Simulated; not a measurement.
## Electronic structure of C4H9AlO2 in real space

The calculation's input:

```
crystal:
  periodic: [false, false, false]
  atoms:
    - {symbol: Al, position_ang: [-0.801613, 0.169982, 0.043102]}
    - {symbol: C, position_ang: [2.851218, -0.609045, -0.110882]}
    - {symbol: C, position_ang: [-1.644947, 0.737589, -1.618282]}
    - {symbol: C, position_ang: [-1.713452, -0.018215, 1.753515]}
    - {symbol: O, position_ang: [0.518291, -1.191633, -0.238699]}
    - {symbol: C, position_ang: [1.400610, -0.302196, -0.028398]}
    - {symbol: O, position_ang: [0.976159, 0.866180, 0.231190]}
    - {symbol: H, position_ang: [3.039686, -1.627127, 0.225851]}
    - {symbol: H, position_ang: [3.427009, 0.111921, 0.465452]}
    - {symbol: H, position_ang: [3.153745, -0.538940, -1.159324]}
    - {symbol: H, position_ang: [-2.451718, 0.057287, -1.909717]}
    - {symbol: H, position_ang: [-0.935883, 0.778498, -2.449989]}
    - {symbol: H, position_ang: [-2.091870, 1.732209, -1.520378]}
    - {symbol: H, position_ang: [-1.037280, -0.341398, 2.549993]}
    - {symbol: H, position_ang: [-2.166055, 0.926569, 2.071552]}
    - {symbol: H, position_ang: [-2.524298, -0.751582, 1.695114]}
basis:
  gaussian: {orbitals: def2-TZVPP}
hamiltonian: {xc: pbe0, dispersion: d4}
output: {orbitals: {seedname: orbitals}}
```

Launched as:

```sh
dft run in.yaml --threads 4 --pin off --events-out ev --progress --plain --max-ram 46080MiB --backend cuda --devices 0, --max-vram 37GiB
```

The product side of a reaction path; geometry: PBE0-D4/def2-TZVP.

Computed with an electronic-structure code, RKS PBE0-D4/def2-TZVPP.

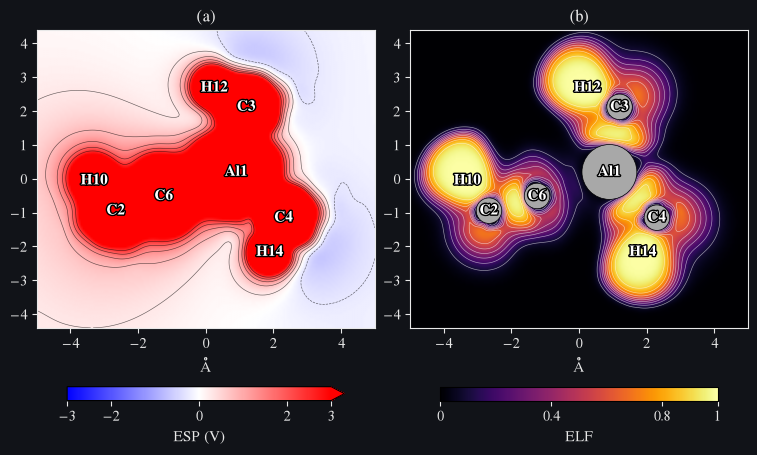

Figure 1. (a) electrostatic potential; (b) electron localisation function on the plane of atoms C3, Al1 and C6. Grey discs cover the atomic cores in the ELF map.

Q: Describe what can be read from this map.

A: The section cuts through Al, C and H sites.
C–C (1.48 Å): the ELF peaks at about 0.95 between the atoms (a covalent bond).
C–Al (1.95 Å): the ELF peaks at about 0.95 between the atoms: a shared but strongly polarised pair.
C–H (1.09 Å): the ELF climbs to about 1 towards the hydrogen, as it does in any bond to H: a covalent bond by its length.
C–Al (2.25 Å): the ELF is about 0.15 at the midpoint.
In this plane, outside the dense part of the molecule, the potential is most negative (−0.7 V) near C4.

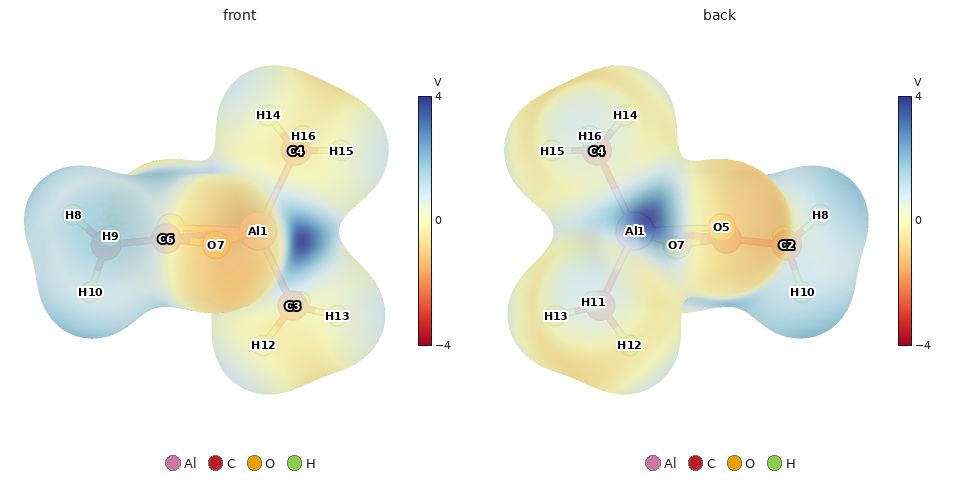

Figure 2. The molecular electrostatic potential painted on the density surface at 0.004 e/bohr³, seen from the front and from behind; red is negative and blue positive.

Q: Which sites attract a positive test charge, and which a negative one?

A: A positive charge is drawn to the negative regions and a negative charge to the positive ones. The most negative region (about −1.2 V) lies over O5 and O7, the most positive (about +3.5 V) over Al1.

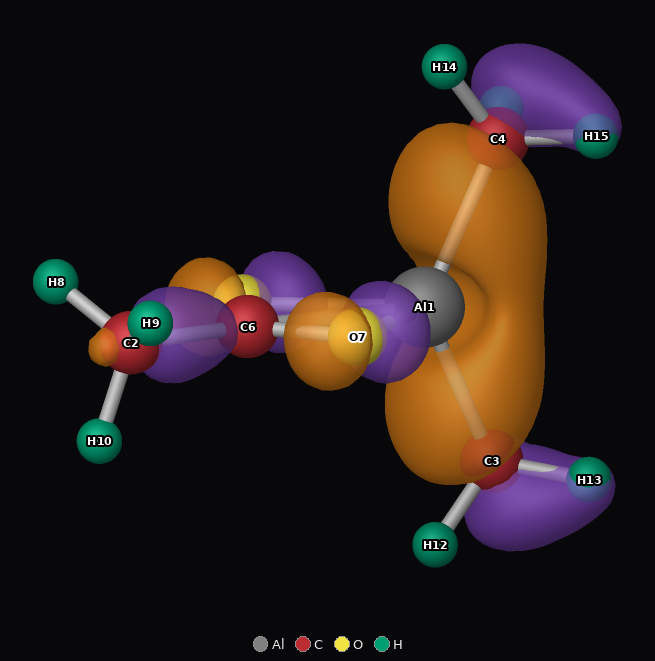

Figure 3. The HOMO−1 at ±0.15 Å⁻³ᐟ² (orange and purple are the two phases), seen at a tilt.

Q: What is the character of this orbital?

A: By Hirshfeld shares it lies mainly on C4 (about 20 %), C3 (about 20 %), Al1 (about 20 %), O5 (about 10 %) and O7 (about 10 %). Its energy is −8.62 eV.

Cost: the PBE0-D4/def2-TZVPP run behind this (16 atoms in its input) took 3.4 s (wall time) on one NVIDIA H100 GPU, with 4 threads of AMD EPYC 7R13. The host and GPU were shared, so the time is rough. The program was a development build.
